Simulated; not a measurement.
# ZrNb2C3: from a guess to a relaxed structure, part 2 of 4

Where does this trial cell of ZrNb2C3 go when cell and atoms are let free?

DFT PBE, scalar-relativistic, plane waves, PAW. The steps go on from the part before.

## Step 3: A loose first relaxation

The input, input.yaml:

```yaml
crystal:
  lattice:
    - [4.60419963, 0.0, 0.0]
    - [-2.30209981, 3.98735384, 0.0]
    - [0.0, 0.0, 5.76778869]
  atoms:
    - { symbol: Zr, position: [0.33333333, 0.66666667, 0.5] }
    - { symbol: Nb, position: [0.0, 0.0, 0.6554162] }
    - { symbol: Nb, position: [0.0, 0.0, 0.3445838] }
    - { symbol: C, position: [0.12648235, 0.87351765, 0.5] }
    - { symbol: C, position: [0.12648235, 0.25296469, 0.5] }
    - { symbol: C, position: [0.74703531, 0.87351765, 0.5] }
basis:
  ecutwfc: 420
kpoints:
  mp_grid: { grid: [6, 6, 4] }
hamiltonian:
  xc: pbe
scf:
  occupations: { method: gaussian, width: 0.1 }
  lower_state_search: "off"
output:
  forces: true
  stress: true
  eigenvalues: true
relax:
  adjacent_minimum: "off"
  f_tol: 0.04
  max_steps: 70
  cell: { stress_tol: 0.4 }
```

On the command line:

```console
$ dft run input.yaml --threads 1 --pin off --max-ram 2560MiB --backend cpu --events-out ev --progress --plain --runs-dir out
```

What it wrote:

```text
Warning: RAYON_NUM_THREADS=1 ignored (pool sized by the plan → 1); use --threads N
Engine: dft, x86_64-unknown-linux-gnu
Pseudopotentials: kind: paw
Pseudopotential: Zr, paw, valence charge 12, recommended cutoff 420 eV (normal), Zr.paw
Pseudopotential: Nb, paw, valence charge 13, recommended cutoff 420 eV (normal), Nb.paw
Pseudopotential: C, paw, valence charge 4, recommended cutoff 420 eV (normal), C.paw
Functional definition: PBE
  parameter kappa = 0.804
  parameter beta = 0.06672455060314922
  exchange = pbe_x(kappa = kappa, mu = beta*pi^2/3)
  correlation = pbe_c(beta = beta)
Crystal: 6 atoms, lattice volume = 105.888 Å³
Basis set: ecut = 420 eV, 2077 PW (Γ), exchange–correlation on 64×64×80 points (8 copies of the dense FFT grid, shifted against one another)
Bands: 31, of which v1, the nominal top of the filled ones, is band 25 counted from 1 (24 counted from 0)
Symmetry: 12 space group operations
Space group: P-6m2 (ITA 187), of the structure as read, at distance tolerance 4.7e-5 Å
k-points: 21 of 144 (time reversal used)
Non-local potential: Zr, projectors of the file, l = 0: 3, l = 1: 2, l = 2: 2, l = 3: 2
Non-local potential: Nb, projectors of the file, l = 0: 3, l = 1: 2, l = 2: 2, l = 3: 1
Non-local potential: C, projectors of the file, l = 0: 2, l = 1: 2, l = 2: 1
PAW form: soft (Blöchl's): semilocal exchange-correlation on the pseudo side does not see the compensation charge
PAW one-centre angular grid: Zr, 590 points (default); XC on 64 Gauss nodes
PAW one-centre angular grid: Nb, 590 points (default); XC on 64 Gauss nodes
PAW one-centre angular grid: C, 110 points (default); XC on 64 Gauss nodes
Initial density: superposition of atomic densities (neutral atoms: chi_scale 0, normalization atom), corrected by the library's trained network
Initial wavefunctions: pseudopotential atomic-orbital guess
Functional: x = pbe(κ = 0.804, μ = 0.2195149727645171), c = pbe(β = 0.06672455060314922)
SCF iter   1: F=—  HF=-13953.951600 eV  |F-HF|=—  |Δ(HF+E_count)|=         —  Δρ=7.06e-2  dr2=6.81e0  ethr=1.77e-3  ⟨swp⟩=7.2  Hψ=3535  notcnv=0
preconditioner: auto → LDOS  [metal: Δε(μ)=0.084 eV  Ē_g=8.175 eV  σ=0.100 eV  W_gap=0.43  n_scr=22 (ndim 8)  ℏωp=18.4 eV  f_vac=0.316  D(μ)=3.88/eV (n_scr^D=22)  β→1.0]
SCF iter   2: F=—  HF=-13953.471770 eV  |F-HF|=—  |Δ(HF+E_count)|=   4.80e-1  Δρ=3.04e-2  dr2=1.26e0  ethr=1.77e-3  ⟨swp⟩=4.2  Hψ=1826  notcnv=0  defer=20
SCF iter   3: F=—  HF=-13953.376821 eV  |F-HF|=—  |Δ(HF+E_count)|=   9.49e-2  Δρ=1.18e-2  dr2=3.04e-1  ethr=1.77e-3  ⟨swp⟩=3.0  Hψ=1382  notcnv=0  defer=20
SCF iter   4: F=—  HF=-13953.346528 eV  |F-HF|=—  |Δ(HF+E_count)|=   3.03e-2  Δρ=3.32e-3  dr2=2.16e-2  ethr=6.07e-4  ⟨swp⟩=2.0  Hψ=1153  notcnv=0  defer=20
SCF iter   5: F=—  HF=-13953.352109 eV  |F-HF|=—  |Δ(HF+E_count)|=   5.58e-3  Δρ=1.28e-3  dr2=5.31e-3  ethr=4.33e-5  ⟨swp⟩=2.0  Hψ=1113  notcnv=0  defer=20
SCF iter   6: F=—  HF=-13953.351880 eV  |F-HF|=—  |Δ(HF+E_count)|=   2.29e-4  Δρ=3.28e-4  dr2=1.11e-4  ethr=1.06e-5  ⟨swp⟩=2.0  Hψ=876  notcnv=0  defer=20
SCF iter   7: F=—  HF=-13953.351886 eV  |F-HF|=—  |Δ(HF+E_count)|=   5.48e-6  Δρ=1.15e-4  dr2=1.54e-5  ethr=2.21e-7  ⟨swp⟩=2.1  Hψ=1119  notcnv=0  defer=20
SCF iter   8: F=—  HF=-13953.351886 eV  |F-HF|=—  |Δ(HF+E_count)|=   3.90e-7  Δρ=4.38e-5  dr2=3.84e-6  ethr=3.08e-8  ⟨swp⟩=2.0  Hψ=990  notcnv=0  defer=20
SCF iter   9: F=—  HF=-13953.351887 eV  |F-HF|=—  |Δ(HF+E_count)|=   5.74e-7  Δρ=1.35e-5  dr2=3.55e-7  ethr=7.68e-9  ⟨swp⟩=2.0  Hψ=738  notcnv=0  defer=20
SCF iter  10: F=-13953.351887 eV  HF=-13953.351887 eV  |F-HF|=5.96e-9  |Δ(HF+E_count)|=   1.63e-8  Δρ=2.50e-6  dr2=9.89e-9  ethr=2.00e-10  ⟨swp⟩=11.7  Hψ=3210  notcnv=0
SCF 1 converged in 10 iterations: F = -13953.351887 eV  dr2 = 9.89e-9
relax step   1: F+E_penalty+E_count = -13953.35188672 eV  Δ(F+E_penalty+E_count) = +0.000e0 eV  max|allowed force component| = 1.170e2 eV/Å  Δτ_max = 0.0000 Å  P = +271.839 GPa  Ω = 105.888 Å³  (10 SCF iters, dr2 threshold 1.00e-7 eV, accepted)
Crystal: 6 atoms, lattice volume = 117.898 Å³
Basis set: ecut = 420 eV, 2275 PW (Γ), exchange–correlation on 64×64×80 points (8 copies of the dense FFT grid, shifted against one another)
Initial density: handed on by an earlier stage of this run
Initial wavefunctions: those handed on with the density
SCF iter   1: F=—  HF=-14004.102058 eV  |F-HF|=—  |Δ(HF+E_count)|=         —  Δρ=9.48e-2  dr2=2.00e1  ethr=3.10e-3  ⟨swp⟩=7.6  Hψ=3083  notcnv=0
preconditioner: auto → LDOS  [metal: Δε(μ)=0.059 eV  Ē_g=6.634 eV  σ=0.100 eV  W_gap=0.32  n_scr=22 (ndim 8)  ℏωp=17.4 eV  f_vac=0.185  D(μ)=2.31/eV (n_scr^D=20)  β→1.0]
SCF iter   2: F=—  HF=-14004.031280 eV  |F-HF|=—  |Δ(HF+E_count)|=   7.08e-2  Δρ=8.75e-2  dr2=1.70e1  ethr=3.10e-3  ⟨swp⟩=4.6  Hψ=2233  notcnv=0  defer=23
SCF iter   3: F=—  HF=-14000.086544 eV  |F-HF|=—  |Δ(HF+E_count)|=    3.94e0  Δρ=8.97e-3  dr2=9.31e-2  ethr=3.10e-3  ⟨swp⟩=3.7  Hψ=1789  notcnv=0  defer=17
SCF iter   4: F=—  HF=-14000.088239 eV  |F-HF|=—  |Δ(HF+E_count)|=   1.69e-3  Δρ=2.33e-3  dr2=1.17e-2  ethr=1.86e-4  ⟨swp⟩=2.7  Hψ=1293  notcnv=0  defer=17
SCF iter   5: F=—  HF=-14000.088041 eV  |F-HF|=—  |Δ(HF+E_count)|=   1.98e-4  Δρ=6.44e-4  dr2=5.28e-4  ethr=2.35e-5  ⟨swp⟩=2.0  Hψ=908  notcnv=0  defer=17
SCF iter   6: F=—  HF=-14000.088211 eV  |F-HF|=—  |Δ(HF+E_count)|=   1.70e-4  Δρ=1.36e-4  dr2=2.15e-5  ethr=1.06e-6  ⟨swp⟩=2.1  Hψ=1005  notcnv=0  defer=17
SCF iter   7: F=—  HF=-14000.088232 eV  |F-HF|=—  |Δ(HF+E_count)|=   2.10e-5  Δρ=3.51e-5  dr2=1.56e-6  ethr=4.30e-8  ⟨swp⟩=2.3  Hψ=1039  notcnv=0  defer=17
SCF iter   8: F=-14000.088233 eV  HF=-14000.088233 eV  |F-HF|=1.37e-8  |Δ(HF+E_count)|=   5.89e-7  Δρ=6.53e-6  dr2=7.26e-8  ethr=1.20e-9  ⟨swp⟩=10.8  Hψ=3491  notcnv=0
SCF 2 converged in 8 iterations: F = -14000.088233 eV  dr2 = 7.26e-8
relax step   2: F+E_penalty+E_count = -14000.08823279 eV  Δ(F+E_penalty+E_count) = -4.674e1 eV  max|allowed force component| = 5.049e1 eV/Å  Δτ_max = 0.1542 Å  P = +139.952 GPa  Ω = 117.898 Å³  energy of the carried Pulay correction = -2.933e-2 eV  (8 SCF iters, dr2 threshold 6.00e-7 eV, accepted)
Crystal: 6 atoms, lattice volume = 133.630 Å³
Basis set: ecut = 420 eV, 2595 PW (Γ), exchange–correlation on 64×64×80 points (8 copies of the dense FFT grid, shifted against one another)
SCF iter   1: F=—  HF=-14019.313838 eV  |F-HF|=—  |Δ(HF+E_count)|=         —  Δρ=5.83e-2  dr2=9.16e0  ethr=3.10e-3  ⟨swp⟩=8.0  Hψ=2866  notcnv=0
preconditioner: auto → LDOS  [metal: Δε(μ)=0.020 eV  Ē_g=6.077 eV  σ=0.100 eV  W_gap=0.11  n_scr=22 (ndim 8)  ℏωp=16.4 eV  f_vac=0.162  D(μ)=4.57/eV (n_scr^D=28)  β→1.0]
SCF iter   2: F=—  HF=-14018.433240 eV  |F-HF|=—  |Δ(HF+E_count)|=   8.81e-1  Δρ=4.70e-2  dr2=5.70e0  ethr=3.10e-3  ⟨swp⟩=3.5  Hψ=1808  notcnv=0  defer=14
SCF iter   3: F=—  HF=-14017.549902 eV  |F-HF|=—  |Δ(HF+E_count)|=   8.83e-1  Δρ=1.19e-2  dr2=4.34e-1  ethr=3.10e-3  ⟨swp⟩=3.5  Hψ=1675  notcnv=0  defer=17
SCF iter   4: F=—  HF=-14017.494969 eV  |F-HF|=—  |Δ(HF+E_count)|=   5.49e-2  Δρ=2.32e-3  dr2=1.84e-2  ethr=8.68e-4  ⟨swp⟩=3.2  Hψ=1154  notcnv=0  defer=12
SCF iter   5: F=—  HF=-14017.497973 eV  |F-HF|=—  |Δ(HF+E_count)|=   3.00e-3  Δρ=9.71e-4  dr2=1.75e-3  ethr=3.69e-5  ⟨swp⟩=2.0  Hψ=987  notcnv=0  defer=12
SCF iter   6: F=—  HF=-14017.498866 eV  |F-HF|=—  |Δ(HF+E_count)|=   8.94e-4  Δρ=2.75e-4  dr2=1.30e-4  ethr=3.50e-6  ⟨swp⟩=2.0  Hψ=891  notcnv=0  defer=12
SCF iter   7: F=—  HF=-14017.498967 eV  |F-HF|=—  |Δ(HF+E_count)|=   1.01e-4  Δρ=6.39e-5  dr2=5.79e-6  ethr=2.60e-7  ⟨swp⟩=2.0  Hψ=939  notcnv=0  defer=12
SCF iter   8: F=—  HF=-14017.498970 eV  |F-HF|=—  |Δ(HF+E_count)|=   3.06e-6  Δρ=2.84e-5  dr2=9.98e-7  ethr=1.20e-9  ⟨swp⟩=9.4  Hψ=3285  notcnv=0
SCF iter   9: F=-14017.498972 eV  HF=-14017.498971 eV  |F-HF|=2.52e-7  |Δ(HF+E_count)|=   1.67e-6  Δρ=1.30e-5  dr2=2.72e-7  ethr=1.20e-9  ⟨swp⟩=5.0  Hψ=2428  notcnv=0
SCF 3 converged in 9 iterations: F = -14017.498972 eV  dr2 = 2.72e-7
relax step   3: F+E_penalty+E_count = -14017.49897169 eV  Δ(F+E_penalty+E_count) = -1.741e1 eV  max|allowed force component| = 2.289e1 eV/Å  Δτ_max = 0.0869 Å  P = +73.559 GPa  Ω = 133.630 Å³  energy of the carried Pulay correction = -6.333e-2 eV  (9 SCF iters, dr2 threshold 6.00e-7 eV, accepted)
[... from here on, the SCF cycles and remarks between the steps are left out ...]
relax step   4: F+E_penalty+E_count = -14025.76440754 eV  Δ(F+E_penalty+E_count) = -8.265e0 eV  max|allowed force component| = 9.774e0 eV/Å  Δτ_max = 0.0976 Å  P = +37.543 GPa  Ω = 147.317 Å³  energy of the carried Pulay correction = -8.952e-2 eV  (9 SCF iters, dr2 threshold 6.00e-7 eV, accepted)
relax step   5: F+E_penalty+E_count = -14029.63716233 eV  Δ(F+E_penalty+E_count) = -3.873e0 eV  max|allowed force component| = 2.992e0 eV/Å  Δτ_max = 0.0911 Å  P = +16.817 GPa  Ω = 159.441 Å³  energy of the carried Pulay correction = -1.105e-1 eV  (8 SCF iters, dr2 threshold 6.00e-7 eV, accepted)
relax step   6: F+E_penalty+E_count = -14031.20458833 eV  Δ(F+E_penalty+E_count) = -1.567e0 eV  max|allowed force component| = 5.187e-1 eV/Å  Δτ_max = 0.0532 Å  P = +6.385 GPa  Ω = 168.308 Å³  energy of the carried Pulay correction = -1.248e-1 eV  (8 SCF iters, dr2 threshold 6.00e-7 eV, accepted)
relax step   7: F+E_penalty+E_count = -14031.78620854 eV  Δ(F+E_penalty+E_count) = -5.816e-1 eV  max|allowed force component| = 1.808e-1 eV/Å  Δτ_max = 0.0350 Å  P = +1.142 GPa  Ω = 172.132 Å³  energy of the carried Pulay correction = -1.306e-1 eV  (7 SCF iters, dr2 threshold 6.00e-7 eV, accepted)
relax step   8: F+E_penalty+E_count = -14031.81695733 eV  Δ(F+E_penalty+E_count) = -3.075e-2 eV  max|allowed force component| = 1.326e-1 eV/Å  Δτ_max = 0.0187 Å  P = +0.190 GPa  Ω = 171.638 Å³  energy of the carried Pulay correction = -1.299e-1 eV  (6 SCF iters, dr2 threshold 6.00e-7 eV, accepted)
relax step   9: F+E_penalty+E_count = -14031.81707824 eV  Δ(F+E_penalty+E_count) = -1.209e-4 eV  max|allowed force component| = 4.691e-2 eV/Å  Δτ_max = 0.0010 Å  P = +0.035 GPa  Ω = 172.001 Å³  energy of the carried Pulay correction = -1.304e-1 eV  (5 SCF iters, dr2 threshold 6.00e-7 eV, accepted)
relax step  10: F+E_penalty+E_count = -14031.81724534 eV  Δ(F+E_penalty+E_count) = -1.671e-4 eV  max|allowed force component| = 1.094e-2 eV/Å  Δτ_max = 0.0013 Å  P = -0.017 GPa  Ω = 171.957 Å³  energy of the carried Pulay correction = -1.304e-1 eV  (5 SCF iters, dr2 threshold 1.38e-7 eV, accepted)
relax step  11: F+E_penalty+E_count = -14032.77425767 eV  Δ(F+E_penalty+E_count) = -9.570e-1 eV  max|allowed force component| = 1.262e-1 eV/Å  Δτ_max = 0.0000 Å  P = +4.557 GPa  Ω = 171.957 Å³  stress off target by 6.42e0 GPa  SCF on the basis re-selected at this cell (its energy is not comparable with the rows above)  (8 SCF iters)
relax step  12: F+E_penalty+E_count = -14033.02064046 eV  Δ(F+E_penalty+E_count) = -2.464e-1 eV  max|allowed force component| = 3.148e-1 eV/Å  Δτ_max = 0.0475 Å  P = +0.637 GPa  Ω = 186.061 Å³  energy of the carried Pulay correction = -1.261e-2 eV  (8 SCF iters, dr2 threshold 6.00e-7 eV, accepted)
relax step  13: F+E_penalty+E_count = -14033.02023413 eV  Δ(F+E_penalty+E_count) = +4.063e-4 eV  max|allowed force component| = 1.519e-1 eV/Å  Δτ_max = 0.0122 Å  P = -0.731 GPa  Ω = 189.295 Å³  energy of the carried Pulay correction = -1.656e-2 eV  (8 SCF iters, dr2 threshold 6.00e-7 eV, accepted)
relax step  14: F+E_penalty+E_count = -14033.03041883 eV  Δ(F+E_penalty+E_count) = -1.018e-2 eV  max|allowed force component| = 1.144e-2 eV/Å  Δτ_max = 0.0025 Å  P = -0.053 GPa  Ω = 187.266 Å³  energy of the carried Pulay correction = -1.403e-2 eV  (7 SCF iters, dr2 threshold 6.00e-7 eV, accepted)
iter 1 solved again at ethr=6.84e-7 eV; its pass at ethr=3.10e-3 eV (dr2=3.42e-4 eV) is discarded
SCF iter   1: F=—  HF=-14033.044711 eV  |F-HF|=—  |Δ(HF+E_count)|=         —  Δρ=2.77e-4  dr2=4.05e-5  ethr=6.84e-7  ⟨swp⟩=3.4  Hψ=4480  notcnv=0
preconditioner: auto → LDOS  [metal: Δε(μ)=0.038 eV  Ē_g=5.204 eV  σ=0.100 eV  W_gap=0.21  n_scr=26 (ndim 8)  ℏωp=13.8 eV  f_vac=0.231  D(μ)=6.78/eV (n_scr^D=58)  β→1.0]
SCF iter   2: F=—  HF=-14033.045127 eV  |F-HF|=—  |Δ(HF+E_count)|=   4.17e-4  Δρ=5.48e-5  dr2=6.38e-6  ethr=8.09e-8  ⟨swp⟩=2.0  Hψ=919  notcnv=0
SCF iter   3: F=—  HF=-14033.045125 eV  |F-HF|=—  |Δ(HF+E_count)|=   2.53e-6  Δρ=1.33e-5  dr2=4.24e-7  ethr=1.28e-8  ⟨swp⟩=2.0  Hψ=910  notcnv=0
SCF iter   4: F=—  HF=-14033.044992 eV  |F-HF|=—  |Δ(HF+E_count)|=   1.33e-4  Δρ=2.47e-6  dr2=1.21e-8  ethr=8.47e-10  ⟨swp⟩=2.1  Hψ=1041  notcnv=0
SCF iter   5: F=-14033.044992 eV  HF=-14033.044992 eV  |F-HF|=1.96e-9  |Δ(HF+E_count)|=   2.21e-9  Δρ=7.89e-7  dr2=2.86e-9  ethr=7.68e-12  ⟨swp⟩=6.4  Hψ=2733  notcnv=0
SCF 15 converged in 5 iterations: F = -14033.044992 eV  dr2 = 2.86e-9
relax step  15: F+E_penalty+E_count = -14033.04499207 eV  Δ(F+E_penalty+E_count) = -1.457e-2 eV  max|allowed force component| = 1.024e-2 eV/Å  Δτ_max = 0.0000 Å  P = -0.061 GPa  Ω = 187.266 Å³  stress off target by 7.20e-2 GPa  SCF on the basis re-selected at this cell (its energy is not comparable with the rows above)  (5 SCF iters)
basis re-selected at this cell: Δ(F+E_penalty+E_count) = -1.457e-2 eV, ΔP = -0.008 GPa vs the last step (what re-selecting the basis moved, of the pressure what is left beyond the Pulay correction that the steps carried, after the strain that the cell walked since its last selection, with what the two solves' SCF thresholds leave and, on support functions, any second-order correction that the steps lacked; it is no measure of the basis error at this ecutwfc). This SCF's stress stands 7.20e-2 GPa from its target on what of the cell is left free (relax.cell.stress_tol is 4.00e-1 GPa) and its largest allowed force component is 1.02e-2 eV/Å (relax.f_tol is 4.00e-2 eV/Å): within both
SCF converged after 5 iterations
Free energy (F): -14033.044992 eV
Harris-Foulkes:  -14033.044992 eV  (|F-HF|=1.96e-9)
Internal energy: -14033.011158 eV  (E = F + TS)
E sigma→0 (E₀):  -14033.028075 eV
Entropy (-TS):   -0.033834 eV (-5.639 meV/atom)
Fermi energy:    4.042571 eV
--- Per-component energies (eV) ---
  E_band       = -759.946422
  E_kinetic    = 1378.394423
  E_local      = -5788.167443  (includes V_loc(G=0)·N_el)
  E_nonlocal   = 404.692996
  E_hartree    = 2171.983367
  E_xc         = -649.631778
  E_vxc        = -785.202268  (∫ρ·V_xc dr)
  E_paw        = -9397.003222  (= ΣΔE_a)
  E_vpaw       = -313.629609  (= ΣTr[D̂ρ^β])
  E_aug_tail   = 0.000057  (compensation charges beyond the density's cutoff)
  E_ewald      = -2153.279558
  E_smearing   = -0.033834  (= −TS)
  E_closure    = 0.000000  (closes the sum)
  Σ components = -14033.044992   (vs F -14033.044992, Δ=0.00e0)
--- Forces (eV/Å), atoms counted from 1 ---
  atom   1  Zr    -0.00000000    -0.00000000     0.00000000
  atom   2  Nb    -0.00000000    -0.00000000     0.00458532
  atom   3  Nb     0.00000000    -0.00000000    -0.00458532
  atom   4  C     -0.00886595     0.00511876     0.00000000
  atom   5  C     -0.00000000    -0.01023752     0.00000000
  atom   6  C      0.00886595     0.00511876     0.00000000
  max |Σ_I F_I| component: 1.51e-16 eV/Å
--- Stress (GPa, compression-positive) ---
       -0.055479      -0.000000       0.000000
       -0.000000      -0.055479       0.000000
        0.000000       0.000000      -0.072045
  P = ⅓ Tr σ = -0.0610 GPa (-0.610 kbar)
--- Band table (eV; the first three rows and the last of 21) ---
  k-point 0: bands = ["-51.0889", "-50.9199", "-44.9206", "-27.9391", "-27.2904", "-27.2904", "-27.0908", "-27.0908", "-26.5615", "-23.1341", "-23.0243", "-23.0243", "-6.1808", "-5.2427", "-5.2427", "-0.6679", "0.6621", "0.6621", "1.2687", "1.2687", "1.3818", "1.3818", "1.6660", "3.4551", "4.3091", "5.2356", "5.8026", "5.8026", "5.9400", "5.9400", "6.1162"]
  k-point 1: bands = ["-51.0686", "-50.9409", "-44.9206", "-27.7795", "-27.2699", "-27.2699", "-27.1122", "-27.1122", "-26.7469", "-23.1343", "-23.0243", "-23.0243", "-6.0917", "-5.2162", "-5.2162", "-0.3130", "0.7913", "0.7913", "1.1517", "1.1517", "1.3127", "1.4984", "1.4984", "4.0155", "4.1572", "4.6027", "4.6027", "5.2395", "5.7509", "5.7509", "6.3357"]
  k-point 2: bands = ["-51.0370", "-50.9732", "-44.9206", "-27.5210", "-27.2413", "-27.2413", "-27.1418", "-27.1418", "-27.0311", "-23.1346", "-23.0243", "-23.0243", "-6.0037", "-5.1895", "-5.1895", "0.1619", "0.9343", "0.9343", "1.0236", "1.0698", "1.0698", "1.6162", "1.6162", "3.8075", "3.9113", "3.9113", "4.6619", "5.2434", "5.6288", "5.6288", "6.3771"]
  k-point 20: bands = ["-51.0370", "-50.9732", "-44.9206", "-27.5211", "-27.2414", "-27.2409", "-27.1419", "-27.1418", "-27.0310", "-23.1344", "-23.0250", "-23.0242", "-5.6235", "-5.5750", "-5.1618", "0.1889", "0.4303", "0.6236", "0.9696", "1.1379", "1.3292", "2.0625", "2.5534", "3.4883", "3.7095", "3.7652", "3.8186", "4.8931", "5.4618", "5.7337", "5.7782"]
--- Relaxed structure (13 steps of the walk, 13 accepted, 2 SCFs on fresh bases) ---
  F+E_penalty+E_count = -14033.04499207 eV   max|allowed force component| = 1.024e-2 eV/Å   (the final SCF, on the basis selected at the relaxed cell)
  cell:  # Å, volume = 187.2658 Å³
    - [6.2416603516188855, -3.913410268488394e-9, -2.7088743533661526e-17]
    - [-3.1208301724203302, 5.405436428252772, 1.3544371752122043e-17]
    - [-3.3934703359455175e-17, -6.965770431250175e-33, 5.5504431059444475]
  atoms:
    - { symbol: Zr, position: [0.33333333333333326, 0.6666666666666667, 0.5] }
    - { symbol: Nb, position: [-2.6409160716445925e-17, 3.0590277468447216e-17, 0.7420080010403319] }
    - { symbol: Nb, position: [-2.2394757946411972e-17, 3.0590277471353546e-17, 0.25799199895966796] }
    - { symbol: C, position: [0.13960892125372898, 0.8603910787462712, 0.5] }
    - { symbol: C, position: [0.13960892125372895, 0.2792178425074581, 0.5] }
    - { symbol: C, position: [0.7207821574925419, 0.860391078746271, 0.5] }
```

It took 2.8 min on 1 thread of Intel Xeon at 2.70GHz, shared host; peak memory 0.48 GiB.

Relaxation path:

| step | E - E(step 1) (eV/cell) | largest force component (eV/Å) | pressure (GPa) | volume (Å³) |
| --- | --- | --- | --- | --- |
| 1 | 0.0000 | 116.9641 | 271.84 | 105.89 |
| 2 | -46.7363 | 50.4933 | 139.95 | 117.90 |
| 3 | -64.1471 | 22.8933 | 73.56 | 133.63 |
| 4 | -72.4125 | 9.7737 | 37.54 | 147.32 |
| 5 | -76.2853 | 2.9925 | 16.82 | 159.44 |
| 6 | -77.8527 | 0.5187 | 6.39 | 168.31 |
| 7 | -78.4343 | 0.1808 | 1.14 | 172.13 |
| 8 | -78.4651 | 0.1326 | 0.19 | 171.64 |
| 9 | -78.4652 | 0.0469 | 0.03 | 172.00 |
| 10 | -78.4654 | 0.0109 | -0.02 | 171.96 |
| 11 | -79.4224 | 0.1262 | 4.56 | 171.96 |
| 12 | -79.6688 | 0.3148 | 0.64 | 186.06 |
| 13 | -79.6683 | 0.1519 | -0.73 | 189.30 |
| 14 | -79.6785 | 0.0114 | -0.05 | 187.27 |
| 15 | -79.6931 | 0.0102 | -0.06 | 187.27 |

Step 1 is the start. Steps 11, 15 each repeat the geometry before them on a plane-wave basis chosen anew, so the energy can jump there without any move.

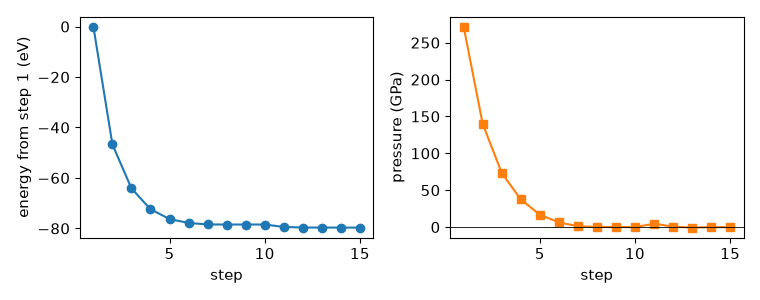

Energy and pressure along the relaxation.

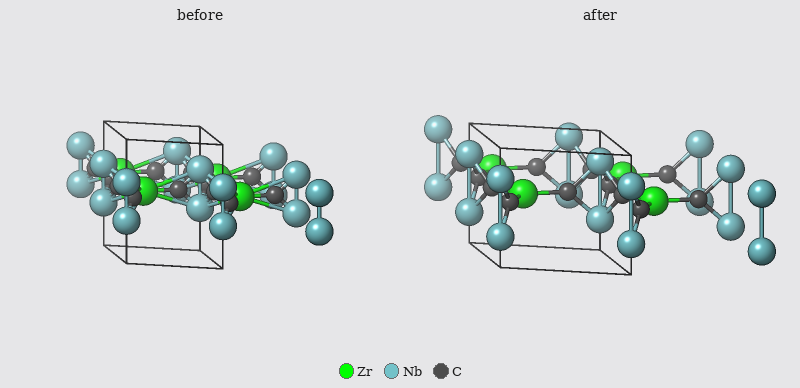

Before and after, at one scale.

|  | before | after | change |
| --- | --- | --- | --- |
| a (Å) | 4.604 | 6.242 | +35.6 % |
| b (Å) | 4.604 | 6.242 | +35.6 % |
| c (Å) | 5.768 | 5.550 | -3.8 % |
| volume (Å³/atom) | 17.65 | 31.21 | +76.9 % |
| shortest distance (Å) | 1.349 | 2.020 | +49.7 % |
| space group (0.01 Å) | P-6m2 | P-6m2 | same |

The run keeps the 12 symmetry operations of the start, so it could not have lowered the symmetry.

(Part 2 of 4 ends here.)
